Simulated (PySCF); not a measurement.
**NMR shielding calculation of C$_{5}$H$_{3}$FN$_{2}$O**

The run: NMR shielding calculation of C$_{5}$H$_{3}$FN$_{2}$O. Method and program: GIAO HF/pcSseg-1 NMR shielding, non-relativistic, IEF-PCM benzene (PySCF 2.14.0).

The geometry comes from this level: GFN1-xTB. Figures and captions count atoms from 1; the log counts them from 0 in places.

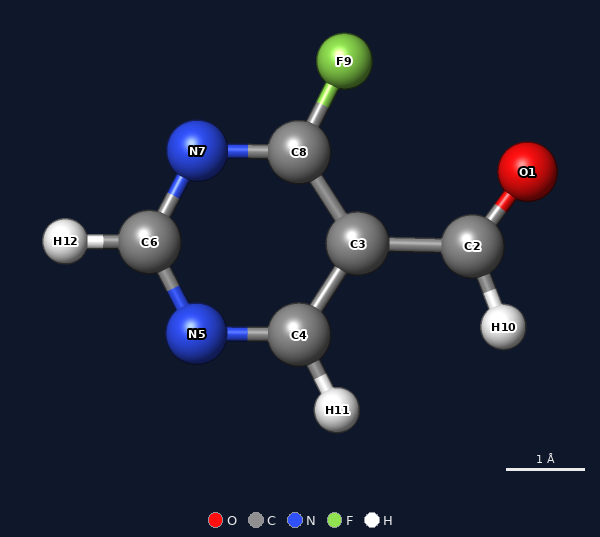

The input geometry (ball-and-stick view, seen on its broad side; atoms are numbered from 1 in the order of the input). Bond lengths as drawn: C–C 1.40 to 1.48 Å, C–F 1.31 Å, C–H 1.09 to 1.11 Å, C–N 1.31 to 1.33 Å and C–O 1.20 Å.

### The input
```
{"job": {"xc": "HF", "basis": "pcSseg-1", "solvent": "benzene", "kind": "nmr", "pop": false}, "charge": 0, "multiplicity": 1}
O      2.763428     0.945376    -0.145571
C      2.064532    -0.016731    -0.003869
C      0.583678    -0.001016    -0.003095
C     -0.155445    -1.172267     0.166323
N     -1.479897    -1.178523     0.169681
C     -2.101970    -0.017980     0.004407
N     -1.502032     1.154231    -0.164771
C     -0.187954     1.154270    -0.167296
F      0.382313     2.322046    -0.335585
H      2.477612    -1.037766     0.144013
H      0.344363    -2.127614     0.302346
H     -3.187430    -0.024712     0.007392
```

The first line tells a small driver script what to run in PySCF; the rest is the geometry in Å.

Launch command:
```bash
OMP_NUM_THREADS=1 python <driver script> task.json out
```

### What the program printed
```
final grid: 116952 points
cycle   1  E = -473.9462729306  dE =  2.763e+00  |g| = 1.024e+00  |ddm| = 3.542e+00
cycle   2  E = -474.1099991360  dE = -1.637e-01  |g| = 7.159e-01  |ddm| = 1.395e+00
cycle   3  E = -474.2008589230  dE = -9.086e-02  |g| = 1.115e-01  |ddm| = 7.329e-01
cycle   4  E = -474.2047375035  dE = -3.879e-03  |g| = 4.008e-02  |ddm| = 1.436e-01
cycle   5  E = -474.2053243479  dE = -5.868e-04  |g| = 1.163e-02  |ddm| = 7.523e-02
cycle   6  E = -474.2053998191  dE = -7.547e-05  |g| = 6.238e-03  |ddm| = 2.638e-02
cycle   7  E = -474.2054249291  dE = -2.511e-05  |g| = 2.343e-03  |ddm| = 1.879e-02
cycle   8  E = -474.2054295571  dE = -4.628e-06  |g| = 9.805e-04  |ddm| = 7.134e-03
cycle   9  E = -474.2054302888  dE = -7.317e-07  |g| = 3.178e-04  |ddm| = 2.768e-03
cycle  10  E = -474.2054303947  dE = -1.059e-07  |g| = 1.463e-04  |ddm| = 8.764e-04
cycle  11  E = -474.2054304108  dE = -1.616e-08  |g| = 6.704e-05  |ddm| = 2.909e-04
cycle  12  E = -474.2054304142  dE = -3.393e-09  |g| = 2.410e-05  |ddm| = 1.398e-04
cycle  13  E = -474.2054304148  dE = -5.399e-10  |g| = 8.140e-06  |ddm| = 6.345e-05
converged SCF energy = -474.2054304148

GIAO shielding tensors (ppm)
atom      isotropic    diamagn.    paramagn.     s11        s22        s33       span
  0 O     -309.935     397.364    -707.298   -904.161   -438.485    412.842   1317.003
  1 C        2.304     239.443    -237.139   -103.527      5.442    104.997    208.525
  2 C       76.251     271.784    -195.532      6.079     49.517    173.158    167.079
  3 C       13.345     248.870    -235.525   -108.861     -8.383    157.281    266.142
  4 N      -43.631     331.211    -374.842   -280.466   -151.660    301.233    581.699
  5 C       17.090     249.839    -232.749    -83.847      1.428    133.691    217.538
  6 N      -17.405     334.032    -351.438   -214.777    -90.593    253.154    467.931
  7 C       12.752     243.979    -231.227    -97.752     37.129     98.878    196.630
  8 F      278.334     474.147    -195.813    148.944    313.316    372.743    223.799
  9 H       22.307      27.129      -4.822     19.408     23.273     24.240      4.832
 10 H       22.334      30.293      -7.959     19.327     21.534     26.141      6.814
 11 H       22.424      27.969      -5.545     17.701     24.150     25.422      7.721
```

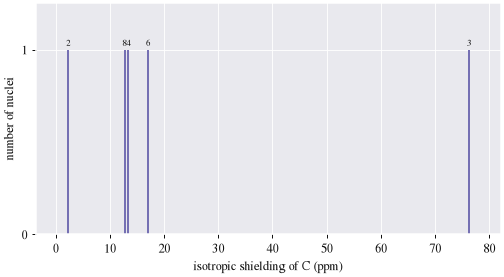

Isotropic shieldings of the carbon nuclei in this fixed geometry, labelled by atom number; shielding grows to the right, so chemical shift grows to the left. The least shielded is C2 (2.3 ppm), the most shielded C3 (76.3 ppm).

### Summary

```json
{"quantity": "outcome", "value": "converged"}
{"quantity": "total energy", "value": "−474.205430 hartree"}
{"quantity": "HOMO", "value": "−11.00 eV"}
{"quantity": "LUMO", "value": "1.34 eV"}
{"quantity": "dipole moment", "value": "4.24 D"}
{"quantity": "isotropic shielding, O", "value": "−309.9 ppm"}
{"quantity": "isotropic shielding, C", "value": "2.3 to 76.3 ppm"}
{"quantity": "isotropic shielding, N", "value": "−43.6 to −17.4 ppm"}
{"quantity": "isotropic shielding, F", "value": "278.3 ppm"}
{"quantity": "isotropic shielding, H", "value": "22.3 to 22.4 ppm"}
{"quantity": "hardware", "value": "1 CPU thread, shared host"}
{"quantity": "wall time", "value": "8.9 s"}
{"quantity": "peak memory", "value": "0.8 GiB"}
```

Hardware used: one thread of Intel Xeon Platinum 8488C. The machine was shared with other jobs.
